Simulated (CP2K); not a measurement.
# Core excitations of 4-fluoropyridine at the C K edge

The C K edge of one free molecule of 4-fluoropyridine (C₅H₄FN), computed by linear-response time-dependent DFT in CP2K (PBE with 45 % exact exchange, aug-cc-pVDZ basis) at a relaxed geometry; the core level is corrected by the GW2X method. Each line is drawn as a Gaussian of 0.4 eV full width. Dashed lines mark the ionisation thresholds.

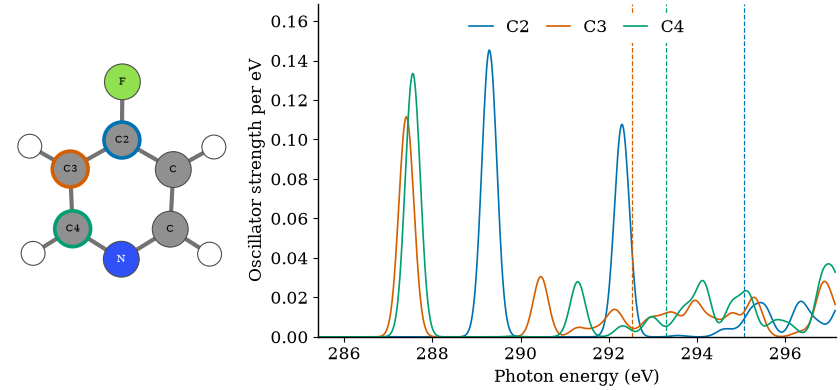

The first maxima lie at 287.4 eV for C3 (bonded to two C and H), 287.6 eV for C4 (bonded to C, N and H) and 289.3 eV for C2 (bonded to two C and F). The level of C2 is the deepest: its ionisation energy, 295.1 eV, exceeds that of C3 by 2.6 eV. C3 and C4 stand for several atoms each with the same bonds; the curves are for one atom. Against measured spectra such C 1s lines come out up to 2.5 eV too high, by how much varies from molecule to molecule. Vibrations aren't included. Lines above the threshold stand for a continuum and depend on the basis set.

Run time: 33 s on 2 threads of Arm Neoverse V2, shared host (CP2K, core-level spectrum, PBEh(45%), all-electron, C5H4FN, 11 atoms, basis aug-cc-pVDZ).
